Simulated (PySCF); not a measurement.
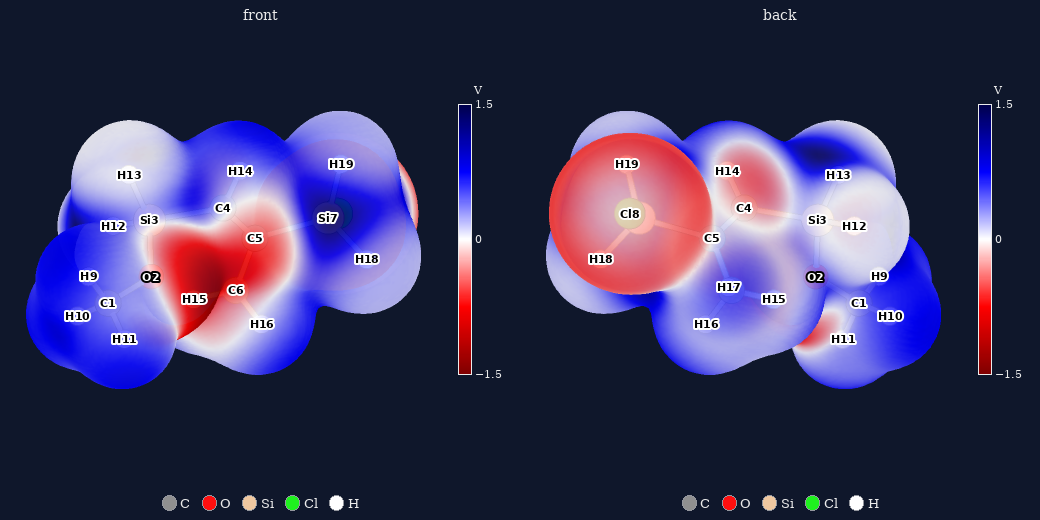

Figure. C4H11ClOSi2 (SMILES CO[SiH2]/C=C(\C)[SiH2]Cl). The molecular electrostatic potential painted on the density surface at 0.002 e/bohr³, seen from the front and from behind; red is negative and blue positive.

Geometry: GFN2-xTB.

Level of theory: PBE0/pcSseg-1, SCF density, gas phase, non-relativistic in PySCF 2.14.0.

Input

```
{"job": {"kind": "nmr", "xc": "PBE0", "basis": "pcSseg-1"}, "charge": 0, "multiplicity": 1}
C     -3.303772    -0.686869     0.448128
O     -1.996789    -0.207484     0.376811
Si    -1.387456     0.883808    -0.662985
C      0.397205     1.085703    -0.110622
C      1.375547     0.178564    -0.131647
C      1.156849    -1.227450    -0.599470
Si     3.130194     0.593839     0.439684
Cl     4.416378     0.164430    -1.064209
H     -4.011559     0.129669     0.610994
H     -3.579842    -1.203765    -0.474611
H     -3.362669    -1.385643     1.283753
H     -1.521315     0.417306    -2.051312
H     -2.099444     2.164078    -0.552507
H      0.651467     2.081844     0.230185
H      0.124773    -1.387943    -0.898836
H      1.403212    -1.928773     0.197382
H      1.810998    -1.446615    -1.443617
H      3.523570    -0.231519     1.582976
H      3.262849     2.016071     0.742618
```

Run with:

```sh
OMP_NUM_THREADS=1 python probes_run.py task.json out
```

### Describe the electrostatic potential map.

The most negative region (about −1.3 V, or −30 kcal/mol for a unit charge) lies over O2, the most positive (about +1.3 V, or +30 kcal/mol for a unit charge) over Si3 and Si7. O2 is a likely acceptor of a hydrogen bond.

### What dipole moment does the calculation give?

Its dipole moment is 2.36 D.

The PBE0/pcSseg-1 NMR shielding run behind this (19 atoms in its input) took 56 s of wall time on one thread of Arm Neoverse V1, with a peak memory of 0.95 GiB. The host was shared with other jobs.
